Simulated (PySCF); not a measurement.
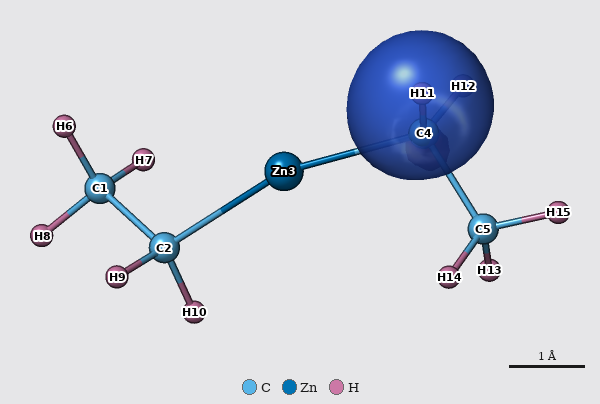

Figure 1: C4H10Zn, SMILES `CC[Zn]CC`. Intrinsic bond orbitals (IBO), occupied; each surface holds about 85 % of the orbital's density. Energies are diagonal elements of the Fock matrix.

Computed with PySCF, PBE0/def2-SVPD, geometry: GFN2-xTB. No frequency check shows the geometry to be a minimum. GFN2-xTB bond lengths at metals and heavier atoms can be off by up to 0.1 Å and shapes distorted, which carries into these values.

What does this orbital represent?

σ bond C4–H11 (C4 56 %, H11 43 %; −12.8 eV).

The PySCF run behind this (15 atoms in its input) took 29 s on one thread of Intel Xeon Platinum 8259CL (Skylake/Cascade Lake). The host was shared with other jobs, which can slow a run.
